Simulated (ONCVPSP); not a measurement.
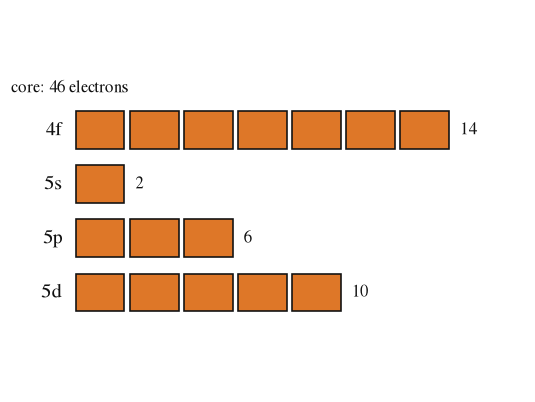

The valence shells of the reference configuration: a box for each of the 2l + 1 orbitals, shaded by the share of the shell that is filled, with the electron count at the right.

**Run report: Au, pseudopotential generation (part 1 of 2)**

- system: gold (Au, Z = 79), core [Kr] 4d10, reference valence 4f14 5s2 5p6 5d10 (an ion of charge +1), valence charge 33.
- method: ONCV potential, LDA (Perdew-Zunger), fully relativistic, made with ONCVPSP 4.0.1

### Results in brief

- outcome: generated, with a ghost state
- cutoffs needed: 190 Ha and 205 Ha (the cutoffs at which the residual kinetic energy of the hardest occupied pseudo-wave falls to 1 and 0.1 mHa per electron)
- ghost test: GHOST(-) flagged for s at -981.9 eV, p3/2 at -332.9 eV, d5/2 at -28.9 eV, p1/2 at -239.1 eV; GHOST(+) flagged for d3/2 at -10.8 eV (flags above 300 eV left out)
- configuration tests: 1 of 4 tests not solved
- rms error of d²Exc/dni dnj: 9.45 mHa without and 3.52 mHa with the model core
- largest excitation error among the tests solved: +57 meV (all-electron minus pseudo) for 4f14 5s2 5p6 5d8
- range over which the phases arctan(r R′/R) at the test radius agree within 0.05 rad (a looser test near the poles than one of phase shifts): s: over the whole range computed; p3/2: over the whole range computed; p1/2: over the whole range computed; d5/2: between about -0.9 and 1.3 Ha; d3/2: up to about -0.4 Ha; f7/2: over the whole range computed; f5/2: over the whole range computed
- hardware: 1 CPU thread, shared host
- wall time: 6.3 s

### Remarks

The potential has a bound ghost state, so it can't be used as it stands. Warnings of the program, in the generation or the tests: wellstate: negative energy specified for n= 5 l= 3; wellstate: negative energy specified for n= 6 l= 0; wellstate: negative energy specified for n= 6 l= 1.

### The input
```
# ATOM AND REFERENCE CONFIGURATION
# atsym  z   nc   nv     iexc    psfile
  Au 79.00    9    4        3      upf
#
#   n    l    f
    1    0    2.00
    2    0    2.00
    2    1    6.00
    3    0    2.00
    3    1    6.00
    3    2   10.00
    4    0    2.00
    4    1    6.00
    4    2   10.00
    4    3   14.00
    5    0    2.00
    5    1    6.00
    5    2   10.00
#
# PSEUDOPOTENTIAL AND OPTIMIZATION
# lmax
    3
#
#   l,   rc,      ep,       ncon, nbas, qcut
    0    1.45    0.00    4    7    8.00
    1    1.75    0.00    4    8    6.90
    2    2.05    0.00    4    9    8.20
    3    0.90    0.00    5    9   20.60
#
# LOCAL POTENTIAL
# lloc, lpopt,  rc(5),   dvloc0
    4    5    0.55    3.00
#
# VANDERBILT-KLEINMAN-BYLANDER PROJECTORs
# l, nproj, debl
    0    2    1.05
    1    2    0.50
    2    1    2.20
    3    2    1.90
#
# MODEL CORE CHARGE
# icmod, fcfact, rcfact
    3    5.00    1.45
#
# LOG DERIVATIVE ANALYSIS
# epsh1, epsh2, depsh
   -6.00    5.00    0.04
#
# OUTPUT GRID
# rlmax, drl
    6.00    0.01
#
# TEST CONFIGURATIONS
# ncnf
    4
# nvcnf
#   n    l    f
    5
    4    3   14.00
    5    0    2.00
    5    1    6.00
    5    2   10.00
    6    0    1.00
#
    4
    4    3   14.00
    5    0    2.00
    5    1    6.00
    5    2    9.00
#
    4
    4    3   14.00
    5    0    2.00
    5    1    6.00
    5    2    8.00
#
    4
    4    3   14.00
    5    0    2.00
    5    1    6.00
    5    2    7.00
#
```

Command:
```bash
oncvpspr.x < Au.dat > Au.out
```

### Log (extracts)
```
ONCVPSP  (Optimized Norm-Conservinng Vanderbilt PSeudopotential)
relativistic version 4.0.1

#   n    l    f        energy (Ha)
    1    0    2.00    -2.9620110D+03
    2    0    2.00    -5.2250204D+02
    2    1    6.00    -4.3375615D+02    -5.0115262D+02
    3    0    2.00    -1.2353764D+02
    3    1    6.00    -9.9060681D+01    -1.1392979D+02
    3    2   10.00    -7.9877988D+01    -8.3075741D+01
    4    0    2.00    -2.7033545D+01
    4    1    6.00    -1.9363965D+01    -2.2938994D+01
    4    2   10.00    -1.1991625D+01    -1.2657330D+01
    4    3   14.00    -3.2407734D+00    -3.3809762D+00
    5    0    2.00    -4.3022407D+00
    5    1    6.00    -2.3584430D+00    -2.9703774D+00
    5    2   10.00    -5.5191299D-01    -6.0996131D-01

Reference configufation results
  iterations    27
  all-electron total energy (Ha)   -1.90371851D+04

Begin loop to  construct optimized pseudo wave functions
and semi-local pseudopoentials for all angular momenta

WARNING wellstate: negative energy specified for n= 6 l=  0
WARNING scattering state with energy  0.25000000
WARNING will be used for the first projector

   Wellstate for l =  0  n =  7 kap= -1
     eigenvalue =   0.2500
     asymptotic potential =   0.7500
     half-point radius =  4.9760

Calculating optimized projector #   1

 for l=   0

    Fraction of norm inside rc  0.945272
    Optimizing pswf for qcut=   7.99 a_B^-1,  ecut=  31.92 Ha
    Residual kinetic energy error=  3.45D-05 Ha

    Energy error per electron        Cutoff
         Ha          eV             Ha
         0.01000     0.27211       20.78
         0.00100     0.02721       25.80
         0.00010     0.00272       29.97
         0.00001     0.00027       55.62

Calculating optimized projector #   2

 for l=   0

    Fraction of norm inside rc  0.038899
    Optimizing pswf for qcut=   7.99 a_B^-1,  ecut=  31.92 Ha
    Residual kinetic energy error=  3.35D-05 Ha

    Energy error per electron        Cutoff
         Ha          eV             Ha
         0.01000     0.27211       16.59
         0.00100     0.02721       24.17
         0.00010     0.00272       29.45
         0.00001     0.00027       46.13

WARNING wellstate: negative energy specified for n= 6 l=  1
WARNING scattering state with energy  0.25000000
WARNING will be used for the first projector

   Wellstate for l =  1  n =  7 kap= -2
     eigenvalue =   0.2500
     asymptotic potential =   0.7500
     half-point radius =  6.7010

Calculating optimized projector #   1

 for l=   1

    Fraction of norm inside rc  0.940092
    Optimizing pswf for qcut=   6.90 a_B^-1,  ecut=  23.81 Ha
    Residual kinetic energy error=  1.79D-06 Ha

    Energy error per electron        Cutoff
         Ha          eV             Ha
         0.01000     0.27211       11.71
         0.00100     0.02721       14.76
         0.00010     0.00272       17.16
         0.00001     0.00027       19.48

Calculating optimized projector #   2

 for l=   1

    Fraction of norm inside rc  0.039490
    Optimizing pswf for qcut=   6.90 a_B^-1,  ecut=  23.81 Ha
    Residual kinetic energy error=  7.29D-06 Ha

    Energy error per electron        Cutoff
         Ha          eV             Ha
         0.01000     0.27211        8.43
         0.00100     0.02721       11.72
         0.00010     0.00272       14.33
         0.00001     0.00027       22.49

   Wellstate for l =  1  n =  7 kap=  1
     eigenvalue =  -2.4704

Calculating optimized projector #   1

 for l=   1

    Fraction of norm inside rc  0.969811
    Optimizing pswf for qcut=   6.90 a_B^-1,  ecut=  23.81 Ha
    Residual kinetic energy error=  5.04D-06 Ha

    Energy error per electron        Cutoff
         Ha          eV             Ha
         0.01000     0.27211       14.34
         0.00100     0.02721       17.92
         0.00010     0.00272       20.69
         0.00001     0.00027       23.27

Calculating optimized projector #   2

 for l=   1

    Fraction of norm inside rc  0.050480
    Optimizing pswf for qcut=   6.90 a_B^-1,  ecut=  23.81 Ha
    Residual kinetic energy error=  2.76D-06 Ha

    Energy error per electron        Cutoff
         Ha          eV             Ha
         0.01000     0.27211       10.41
         0.00100     0.02721       14.36
         0.00010     0.00272       17.56
         0.00001     0.00027       20.27

Calculating optimized projector #   1

 for l=   2

    Fraction of norm inside rc  0.786948
    Optimizing pswf for qcut=   8.21 a_B^-1,  ecut=  33.68 Ha
    Residual kinetic energy error=  1.70D-08 Ha

    Energy error per electron        Cutoff
         Ha          eV             Ha
         0.01000     0.27211       15.50
         0.00100     0.02721       20.11
         0.00010     0.00272       24.00
         0.00001     0.00027       27.14

Calculating optimized projector #   1

 for l=   2

    Fraction of norm inside rc  0.818508
    Optimizing pswf for qcut=   8.21 a_B^-1,  ecut=  33.68 Ha
    Residual kinetic energy error=  2.61D-08 Ha

    Energy error per electron        Cutoff
         Ha          eV             Ha
         0.01000     0.27211       16.19
         0.00100     0.02721       20.82
         0.00010     0.00272       24.56
         0.00001     0.00027       27.73

WARNING wellstate: negative energy specified for n= 5 l=  3
WARNING scattering state with energy  0.25000000
WARNING will be used for the first projector

   Wellstate for l =  3  n =  5 kap= -4
     eigenvalue =   0.2500
     asymptotic potential =   0.7500
     half-point radius =  6.8514

Calculating optimized projector #   1

 for l=   3

    Fraction of norm inside rc  0.938882
    Optimizing pswf for qcut=  20.59 a_B^-1,  ecut= 212.05 Ha
    Residual kinetic energy error=  3.79D-05 Ha

    Energy error per electron        Cutoff
         Ha          eV             Ha
         0.01000     0.27211      170.31
         0.00100     0.02721      189.30
         0.00010     0.00272      204.81
         0.00001     0.00027      371.56

Calculating optimized projector #   2

 for l=   3

    Fraction of norm inside rc  0.001110
    Optimizing pswf for qcut=  20.59 a_B^-1,  ecut= 212.05 Ha
    Residual kinetic energy error=  4.22D-07 Ha

    Energy error per electron        Cutoff
         Ha          eV             Ha
         0.01000     0.27211       87.09
         0.00100     0.02721      131.61
         0.00010     0.00272      163.42
         0.00001     0.00027      186.52

   Wellstate for l =  3  n =  5 kap=  3
     eigenvalue =  -1.4810

Calculating optimized projector #   1

 for l=   3

    Fraction of norm inside rc  0.942928
    Optimizing pswf for qcut=  20.59 a_B^-1,  ecut= 212.05 Ha
    Residual kinetic energy error=  4.00D-05 Ha

    Energy error per electron        Cutoff
         Ha          eV             Ha
         0.01000     0.27211      170.77
         0.00100     0.02721      189.70
         0.00010     0.00272      205.15
         0.00001     0.00027      377.25

Calculating optimized projector #   2

 for l=   3

    Fraction of norm inside rc  0.001087
    Optimizing pswf for qcut=  20.59 a_B^-1,  ecut= 212.05 Ha
    Residual kinetic energy error=  4.56D-07 Ha

    Energy error per electron        Cutoff
         Ha          eV             Ha
         0.01000     0.27211       87.36
         0.00100     0.02721      132.05
         0.00010     0.00272      163.87
         0.00001     0.00027      187.03

Construct Vanderbilt / Kleinmman-Bylander projectors

B matrix Hermiticity error, ll=  0  kap= -1
   1   2   -6.5568D-04

  Orthonormal projector coefficients  4.1495E+01  3.0268E+00

B matrix Hermiticity error, ll=  1  kap= -2
   1   2   -2.7428D-04

  Orthonormal projector coefficients  2.7383E+01  1.4597E+00

B matrix Hermiticity error, ll=  1  kap=  1
   1   2   -3.6659D-04

  Orthonormal projector coefficients  2.9346E+01  1.6669E+00

B matrix Hermiticity error, ll=  3  kap= -4
   1   2    1.9458D-04

  Orthonormal projector coefficients -2.4133E+01 -1.0990E+01

B matrix Hermiticity error, ll=  3  kap=  3
   1   2    2.0116D-04

  Orthonormal projector coefficients -2.4436E+01 -1.1157E+01

 Orthonormal scalar projector coefficients, l =  1
  2.7974E+01  1.5354E+00  5.5972E-02  1.8574E-04

 Orthonormal spin-orbit projector coefficients, l =  1
 -2.7424E+00  1.0745E+00  2.2371E-01 -2.7097E-03

 Orthonormal scalar projector coefficients, l =  2
  1.2397E+01  2.8471E-03

 Orthonormal spin-orbit projector coefficients, l =  2
 -2.9153E-01  8.0710E-02

 Orthonormal scalar projector coefficients, l =  3
 -2.4263E+01 -1.1062E+01 -3.6243E-05 -1.2186E-05

 Orthonormal spin-orbit projector coefficients, l =  3
  9.2027E-02  4.5682E-02 -2.4380E-03 -1.2851E-03

Model core correction analysis
  based on d2Exc/dn_idn_j

d2excae - all-electron derivatives

   -2.596499D-02   -9.227590D-03   -6.590173D-03   -2.698340D-03
   -9.227566D-03   -2.071415D-02   -1.792995D-02   -9.480386D-03
   -6.590166D-03   -1.793005D-02   -1.718968D-02   -1.118505D-02
   -2.698344D-03   -9.480495D-03   -1.118467D-02   -1.225899D-02

d2excps - pseudofunction derivatives with no core correction

   -5.570985D-02   -1.963217D-02   -1.362041D-02   -3.828468D-03
   -1.963226D-02   -2.688155D-02   -2.383681D-02   -1.319892D-02
   -1.362048D-02   -2.383685D-02   -2.283750D-02   -1.534030D-02
   -3.828489D-03   -1.319911D-02   -1.534061D-02   -1.732585D-02

rms 2nd derivative error    9.454681E-03

rmatch, rhocmatch    0.5055  156.5917

Teter function model core charge with specified parameters

d2excps - pseudofunction derivatives with core correction

   -3.261261D-02   -1.323630D-02   -9.605156D-03   -3.047571D-03
   -1.323627D-02   -2.287605D-02   -2.106258D-02   -1.240139D-02
   -9.605136D-03   -2.106259D-02   -2.080791D-02   -1.472876D-02
   -3.047573D-03   -1.240154D-02   -1.472906D-02   -1.711943D-02

rms 2nd derivative error    3.517414E-03

Pseudoatom total energy -568.714718

Diagnostic tests using Vanderbilt-Kleinman-Bylander pseudopotentials
  relativistic with J = L +/- 1/2 projectors

   l  kap   rcore       rmatch      e in        delta e    norm test   slope test

   0  -1   1.4573878   1.5016372  -4.3022407   0.0000056   1.0002886   1.0002760
   0  -1   1.4573878   1.5016372   0.2500000   0.0000566   1.0004161   1.0004161

   1  -2   1.7543350   1.8076004  -2.3584430   0.0000018   1.0002166   1.0002190
   1   1   1.7543350   1.8076004  -2.9703774   0.0000076   1.0002810   1.0002690
   1  -2   1.7543350   1.8076004   0.2500000   0.0000254   1.0002851   1.0002851
   1   1   1.7543350   1.8076004   0.2158951   0.0000288   1.0002175   1.0002175

   2  -3   2.0618544   2.1244568  -0.5519130  -0.0000029   0.9999963   1.0000127
   2   2   2.0618544   2.1244568  -0.6099613   0.0000001   1.0000006   0.9999984

   3  -4   0.9031017   0.9305218  -3.2407734  -0.0000890   1.0006240   1.0007408
   3   3   0.9031017   0.9305218  -3.3809762  -0.0000222   1.0007038   1.0006738
   3  -4   0.9031017   0.9305218   0.2500000   0.0001345   1.0009431   1.0009431
   3   3   0.9031017   0.9305218   0.2497420   0.0002401   1.0009104   1.0009104

Diagnostic tests using Vanderbilt-Kleinman-Bylander pseudopotentials
  relativistic with scalar and spin-orbit non-local projectors

   l  kap   rcore       rmatch      e in        delta e    norm test   slope test

   0  -1   1.4573878   1.5016372  -4.3022407   0.0000056   1.0002886   1.0002760
   0  -1   1.4573878   1.5016372   0.2500000   0.0000566   1.0004161   1.0004161

   1  -2   1.7543350   1.8076004  -2.3584430   0.0000381   1.0002218   1.0002362
   1   1   1.7543350   1.8076004  -2.9703774  -0.0000535   1.0002562   1.0002295
   1  -2   1.7543350   1.8076004   0.2500000   0.0000277   1.0002808   1.0002808
   1   1   1.7543350   1.8076004   0.2158951  -0.0000216   1.0002343   1.0002343

   2  -3   2.0618544   2.1244568  -0.5519130  -0.0005950   1.0005835   0.9995698
   2   2   2.0618544   2.1244568  -0.6099613  -0.0006607   1.0001617   0.9991892

   3  -4   0.9031017   0.9305218  -3.2407734  -0.0000808   1.0006240   1.0007420
   3   3   0.9031017   0.9305218  -3.3809762  -0.0000140   1.0007039   1.0006750
   3  -4   0.9031017   0.9305218   0.2500000   0.0001378   1.0009437   1.0009437
   3   3   0.9031017   0.9305218   0.2497420   0.0002431   1.0009110   1.0009110

Ghost test for J = L + 1/2
```

(Continued in part 2.)
